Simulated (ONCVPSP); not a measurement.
# An ONCV potential for Cl, from input to tests

Task: generate the file, and judge it by its errors in other configurations, its logarithmic derivatives, its ghosts and its cutoff.

The numbers are computed with ONCVPSP 4.0.1.1 (patched build) (LDA (Perdew-Wang 92), scalar-relativistic, spin-unpolarised reference atom).

## Step 1: The atom and the settings

The settings as typed:

```
element                 : chlorine (Cl, Z = 17)
type                    : optimised norm-conserving Vanderbilt (ONCV)
frozen core             : [He]
valence charge          : 15
reference configuration : 2s2 2p6 3s2 3p5
partial waves           : 2s+3s: rc 0.60 bohr, ncon 4, nbas 7, qcut 23.4 1/bohr, 2 projectors; 2p+3p: rc 0.80 bohr, ncon 3, nbas 6, qcut 18.9 1/bohr, 2 projectors; d scattering state at 0.05 Ha: rc 0.70 bohr, ncon 3, nbas 8, qcut 15.3 1/bohr, 2 projectors, debl 3 Ha
local potential         : polynomial inside 0.55 bohr (lpopt 5, dvloc0 0 Ha)
core correction         : Teter function, fcfact 4.75, rcfact 1.55
```

The nodes and maxima of the atom's own shells, from an earlier all-electron run, set the scale for the radii.

All-electron outer shells of the reference configuration (LDA (PZ), scalar-relativistic, ld1.x):

```csv
shell,level (eV),outermost node (bohr),outermost maximum (bohr)
1s,-2741.96,–,0.06
2s,-251.73,0.12,0.36
2p,-191.63,–,0.30
3s,-20.69,0.56,1.27
3p,-8.70,0.53,1.43
```

## Step 2: The generation run

The input, Cl.dat:

```
# ATOM AND REFERENCE CONFIGURATION
# atsym  z   nc   nv     iexc    psfile
  Cl 17.00    1    4  -001012      upf
#
#   n    l    f
    1    0    2.00
    2    0    2.00
    2    1    6.00
    3    0    2.00
    3    1    5.00
#
# PSEUDOPOTENTIAL AND OPTIMIZATION
# lmax
    2
#
#   l,   rc,      ep,       ncon, nbas, qcut
    0    0.60    0.00    4    7   23.40
    1    0.80    0.00    3    6   18.90
    2    0.70    0.05    3    8   15.30
#
# LOCAL POTENTIAL
# lloc, lpopt,  rc(5),   dvloc0
    4    5    0.55    0.00
#
# VANDERBILT-KLEINMAN-BYLANDER PROJECTORs
# l, nproj, debl
    0    2    3.20
    1    2    3.00
    2    2    3.00
#
# MODEL CORE CHARGE
# icmod, fcfact, rcfact
    3    4.75    1.55
#
# LOG DERIVATIVE ANALYSIS
# epsh1, epsh2, depsh
  -11.00    5.00    0.04
#
# OUTPUT GRID
# rlmax, drl
    6.00    0.01
#
# TEST CONFIGURATIONS
# ncnf
    4
# nvcnf
#   n    l    f
    4
    2    0    2.00
    2    1    6.00
    3    0    2.00
    3    1    4.00
#
    4
    2    0    2.00
    2    1    6.00
    3    0    2.00
    3    1    3.00
#
    4
    2    0    2.00
    2    1    6.00
    3    0    2.00
    3    1    2.00
#
    4
    2    0    2.00
    2    1    6.00
    3    0    1.00
    3    1    6.00
#
```

The run is started by

```
$ oncvpsp.x < Cl.dat > Cl.out
```

The output, Cl.out (without the consistency checks and plot data):

```text
ONCVPSP  (Optimized Norm-Conservinng Vanderbilt PSeudopotential)
scalar-relativistic version 4.0.1.1, modified

#   n    l    f        energy (Ha)
    1    0    2.00    -1.0076402E+02
    2    0    2.00    -9.2505545E+00
    2    1    6.00    -7.0420529E+00
    3    0    2.00    -7.6043264E-01
    3    1    5.00    -3.1977735E-01

Reference configufation results
  iterations    21
  all-electron total energy (Ha)   -4.60117130D+02

Begin loop to  construct optimized pseudo wave functions
and semi-local pseudopoentials for all angular momenta

Calculating optimized projector #   1

 for l=   0

    Fraction of norm inside rc  0.813164
    Optimizing pswf for qcut=  23.43 a_B^-1,  ecut= 274.59 Ha
    Residual kinetic energy error=  2.20D-07 Ha

    Energy error per electron        Cutoff
         Ha          eV             Ha
         0.01000     0.27211      131.67
         0.00100     0.02721      171.68
         0.00010     0.00272      204.52
         0.00001     0.00027      231.05

Calculating optimized projector #   2

 for l=   0

    Fraction of norm inside rc  0.045910
    Optimizing pswf for qcut=  23.43 a_B^-1,  ecut= 274.59 Ha
    Residual kinetic energy error=  6.58D-08 Ha

    Energy error per electron        Cutoff
         Ha          eV             Ha
         0.01000     0.27211       95.65
         0.00100     0.02721      148.76
         0.00010     0.00272      190.04
         0.00001     0.00027      222.58

Calculating optimized projector #   1

 for l=   1

    Fraction of norm inside rc  0.953087
    Optimizing pswf for qcut=  18.89 a_B^-1,  ecut= 178.49 Ha
    Residual kinetic energy error=  2.06D-06 Ha

    Energy error per electron        Cutoff
         Ha          eV             Ha
         0.01000     0.27211      118.05
         0.00100     0.02721      139.32
         0.00010     0.00272      156.09
         0.00001     0.00027      169.26

Calculating optimized projector #   2

 for l=   1

    Fraction of norm inside rc  0.051271
    Optimizing pswf for qcut=  18.89 a_B^-1,  ecut= 178.49 Ha
    Residual kinetic energy error=  1.15D-06 Ha

    Energy error per electron        Cutoff
         Ha          eV             Ha
         0.01000     0.27211      101.13
         0.00100     0.02721      127.76
         0.00010     0.00272      148.12
         0.00001     0.00027      163.96

   Wellstate for l =  2  n =  3
     eigenvalue =   0.0500
     asymptotic potential =   0.5500
     half-point radius = 38.6573

   Wellstate for l =  2  n =  4
     eigenvalue =   3.0500
     asymptotic potential =   3.5500
     half-point radius =  2.1033

Calculating optimized projector #   1

 for l=   2

    Fraction of norm inside rc  0.000083
    Optimizing pswf for qcut=  15.28 a_B^-1,  ecut= 116.79 Ha
    Residual kinetic energy error=  2.14D-08 Ha

    Energy error per electron        Cutoff
         Ha          eV             Ha
         0.01000     0.27211        0.19
         0.00100     0.02721        5.66
         0.00010     0.00272       23.63
         0.00001     0.00027       52.57

Calculating optimized projector #   2

 for l=   2

    Fraction of norm inside rc  0.068373
    Optimizing pswf for qcut=  15.28 a_B^-1,  ecut= 116.79 Ha
    Residual kinetic energy error=  3.67D-05 Ha

    Energy error per electron        Cutoff
         Ha          eV             Ha
         0.01000     0.27211       58.10
         0.00100     0.02721       85.98
         0.00010     0.00272      107.93
         0.00001     0.00027      163.47

Construct Vanderbilt / Kleinmman-Bylander projectors

B matrix Hermiticity error, ll=   0
   1   2    1.8528E-03

  Orthonormal projector coefficients  5.1241E+01  6.1614E+00

B matrix Hermiticity error, ll=   1
   1   2    9.9540E-04

  Orthonormal projector coefficients -1.7580E+01 -4.8854E+00

B matrix Hermiticity error, ll=   2
   1   2    3.6956E-06

  Orthonormal projector coefficients -8.7969E+00 -2.0249E+00

Model core correction analysis
  based on d2Exc/dn_idn_j

d2excae - all-electron derivatives

   -1.010034D-01   -9.362484D-02   -8.379078D-03   -5.215925D-03
   -9.362565D-02   -1.043543D-01   -8.330057D-03   -6.330213D-03
   -8.379300D-03   -8.330270D-03   -3.321812D-02   -2.801465D-02
   -5.216092D-03   -6.330437D-03   -2.801527D-02   -2.604452D-02

d2excps - pseudofunction derivatives with no core correction

   -9.983748D-02   -1.011401D-01   -8.742995D-03   -6.175702D-03
   -1.011399D-01   -1.054540D-01   -8.728084D-03   -6.324178D-03
   -8.743284D-03   -8.728340D-03   -3.327391D-02   -2.808830D-02
   -6.175939D-03   -6.324436D-03   -2.808893D-02   -2.604781D-02

rms 2nd derivative error    2.715125E-03

rmatch, rhocmatch    0.1563  206.3125

Teter function model core charge with specified parameters

d2excps - pseudofunction derivatives with core correction

   -9.357659D-02   -9.648376D-02   -8.040258D-03   -5.794430D-03
   -9.648336D-02   -1.013922D-01   -8.215114D-03   -5.998652D-03
   -8.040398D-03   -8.215304D-03   -3.319477D-02   -2.804608D-02
   -5.794601D-03   -5.998863D-03   -2.804670D-02   -2.602151D-02

rms 2nd derivative error    2.255829E-03

Pseudoatom total energy -178.261479

Diagnostic tests using Vanderbilt-Kleinman-Bylander pseudopotentials
  1 or more projectors used as specified by nproj input data

   l    rcore       rmatch      e in        delta e   norm test  slope test

   0   0.6005803   0.6188152  -9.2505545   0.0004145   1.0001919   1.0003041
   0   0.6005803   0.6188152  -0.7604326   0.0001553   1.0006323   1.0002357

   1   0.8003394   0.8246394  -7.0420529  -0.0000237   1.0002821   1.0002894
   1   0.8003394   0.8246394  -0.3197774   0.0000406   1.0001030   1.0001076

   2   0.7016469   0.7229504   0.0500000  -0.0001918   1.0002043   1.0002043
   2   0.7016469   0.7229504   3.0500000  -0.0000810   1.0002922   1.0002922

 Testing for bound ghosts
   n   l    E NL Schr. Eq   E Basis Diag.   E Cutoff

   1   0       -9.250140       -9.249473    522.66
   2   0       -0.760277        0.316894    522.66

   2   1       -7.042077       -7.042053    243.43
   3   1       -0.319737        0.064596    243.43

 Testing for highly-localized positive-energy ghosts
       l    <radius>/rc     E Basis Diag.   E Cutoff

Test configuration 0

   n   l     f        eae           eps        diff
   1   0  2.0000 -100.76402310
   2   0  2.0000   -9.25055455   -9.25014007    4.14D-04
   2   1  6.0000   -7.04205294   -7.04207668   -2.37D-05
   3   0  2.0000   -0.76043264   -0.76027735    1.55D-04
   3   1  5.0000   -0.31977735   -0.31973679    4.06D-05

    Total energies and differences
      AE_ref= -4.60117130D+02  AE_tst= -4.60117130D+02  dif=  0.00D+00
      PS_ref= -1.78261479D+02  PS_tst= -1.78261479D+02  dif=  8.53D-14
      PSP excitation error= -8.53D-14

Test configuration 1

   n   l     f        eae           eps        diff
   1   0  2.0000 -101.24470841
   2   0  2.0000   -9.72090629   -9.72026521    6.41D-04
   2   1  6.0000   -7.51365095   -7.51245863    1.19D-03
   3   0  2.0000   -1.17825660   -1.17809970    1.57D-04
   3   1  4.0000   -0.71696583   -0.71686910    9.67D-05

    Total energies and differences
      AE_ref= -4.60117130D+02  AE_tst= -4.59603778D+02  dif=  5.13D-01
      PS_ref= -1.78261479D+02  PS_tst= -1.77748145D+02  dif=  5.13D-01
      PSP excitation error=  1.84D-05

Test configuration 2

   n   l     f        eae           eps        diff
   1   0  2.0000 -101.81734296
   2   0  2.0000  -10.27348104  -10.27250916    9.72D-04
   2   1  6.0000   -8.06855908   -8.06522078    3.34D-03
   3   0  2.0000   -1.64897966   -1.64880718    1.72D-04
   3   1  3.0000   -1.16732224   -1.16708899    2.33D-04

    Total energies and differences
      AE_ref= -4.60117130D+02  AE_tst= -4.58665684D+02  dif=  1.45D+00
      PS_ref= -1.78261479D+02  PS_tst= -1.76810135D+02  dif=  1.45D+00
      PSP excitation error=  1.01D-04

Test configuration 3

   n   l     f        eae           eps        diff
   1   0  2.0000 -102.47353761
   2   0  2.0000  -10.89837443  -10.89692244    1.45D-03
   2   1  6.0000   -8.69703485   -8.69046403    6.57D-03
   3   0  2.0000   -2.16254573   -2.16231389    2.32D-04
   3   1  2.0000   -1.66166094   -1.66115239    5.09D-04

    Total energies and differences
      AE_ref= -4.60117130D+02  AE_tst= -4.57254675D+02  dif=  2.86D+00
      PS_ref= -1.78261479D+02  PS_tst= -1.75399379D+02  dif=  2.86D+00
      PSP excitation error=  3.55D-04

Test configuration 4

   n   l     f        eae           eps        diff
   1   0  2.0000 -100.81191009
   2   0  2.0000   -9.29880073   -9.29989917   -1.10D-03
   2   1  6.0000   -7.08935939   -7.09196118   -2.60D-03
   3   0  1.0000   -0.78438319   -0.78419902    1.84D-04
   3   1  6.0000   -0.33937984   -0.33936480    1.50D-05

    Total energies and differences
      AE_ref= -4.60117130D+02  AE_tst= -4.59674278D+02  dif=  4.43D-01
      PS_ref= -1.78261479D+02  PS_tst= -1.77818760D+02  dif=  4.43D-01
      PSP excitation error=  1.33D-04
```

Wall time 4.6 s (1 thread of Neoverse-V1, shared host).

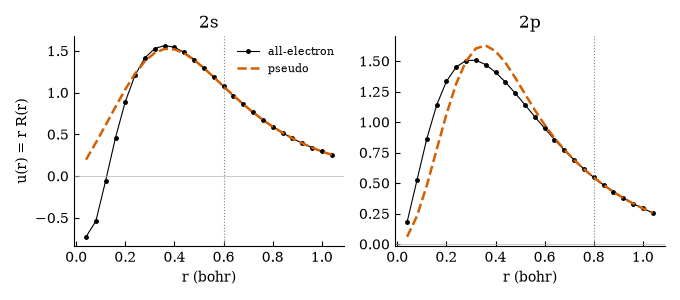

All-electron and pseudo partial waves (2s, 2p), with the matching radii dotted. The curves join 26 sampled radii.

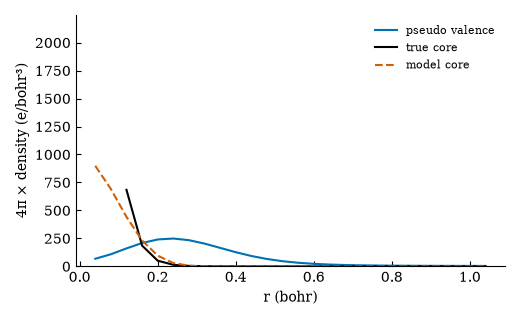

Valence density, true core and model core. The true core is left out near the nucleus, where the program caps it.

## Step 3: The configuration tests of the same run

Excitation and ionisation energies from 2s2 2p6 3s2 3p5, with the error of the potential.

```tsv
valence configuration	charge	ΔE all-electron (eV)	error AE − PS (meV)
2s2 2p6 3s2 3p4	+1	13.969	+0.5
2s2 2p6 3s2 3p3	+2	39.496	+2.7
2s2 2p6 3s2 3p2	+3	77.891	+9.7
2s2 2p6 3s1 3p6	0	12.051	+3.6
```

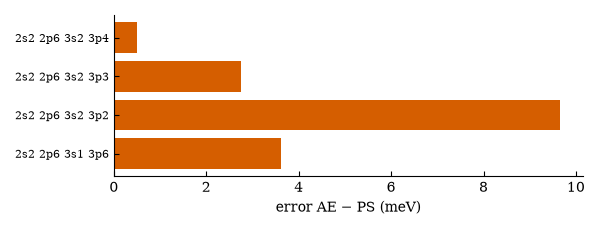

Error of the potential in each test configuration.

## Step 4: Does it scatter like the atom?

Taken from the files of the generation run. The phase is arctan(r·R′/R) of the radial function R, unwrapped, with energies in Ha. A pole is an energy at which the radial function vanishes at the test radius. The pseudo phase is shifted by a multiple of π to meet the all-electron one at the reference energy. Levels narrower than the energy grid can be missing from the poles. The last column is the largest difference on the grid between −0.5 and +0.5 Ha.

```tsv
channel	radius (bohr)	reference (Ha)	poles AE	poles PS	window around the reference with phases within 0.05 rad (Ha)	largest difference near zero (rad)
s	0.61	-0.76	-3.55	-3.55	the whole range	0.000
p	0.81	-0.32	-6.04	-6.04	the whole range	0.000
d	0.71	0.05	none	none	the whole range	0.000
```

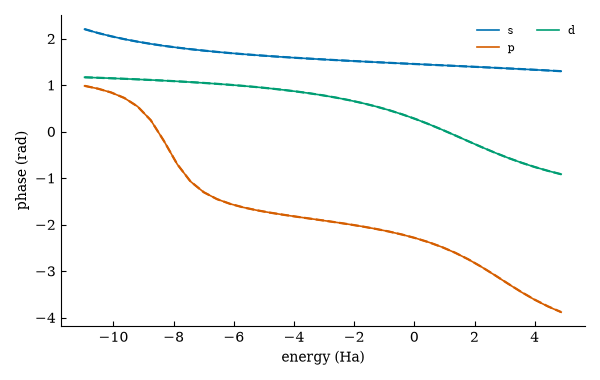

Phases by channel: all-electron solid, pseudo dashed.

## Step 5: Plane-wave cutoff and ghosts

From the same output: the cutoffs (Ha) at which the residual kinetic energy of the hardest occupied pseudo-wave falls to 1 and 0.1 mHa per electron are 172 Ha and 205 Ha.

The program's own ghost test: no bound ghost flagged; no localised positive-energy state flagged.

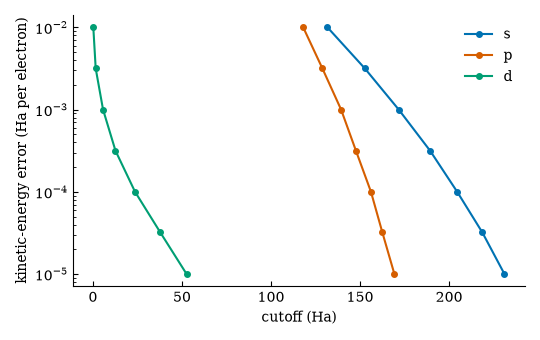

Convergence profile of the first projector's wave in each channel.

## Step 6: What came out

| quantity | value |
| --- | --- |
| cutoffs for 1 and 0.1 mHa per electron, occupied waves | 172 Ha and 205 Ha |
| bound ghosts | none found |
| GHOST(+) flags | none at low energy |
| largest miss of a reference level | 11 meV (2s) |
| largest test error (AE − PS) | +9.7 meV, for 2s2 2p6 3s2 3p2 |
| largest phase difference near zero energy, channels read | 0.000 rad |
| rms error of d²Exc/dn², without and with the model core | 2.72 and 2.26 mHa |

What this shows: By total energies transferability is good: the largest error is 9.7 meV on 77.9 eV, for 2s2 2p6 3s2 3p2. By its cutoff, 172 Ha for the looser tolerance, it is very hard. At the looser tolerance the 2s wave is the slowest; 3s needs 149 Ha. It is free of bound ghosts as far as tested. Near zero energy the phases of the channels with partial waves agree within 0.001 rad. All of this concerns the isolated atom, not yet a solid.
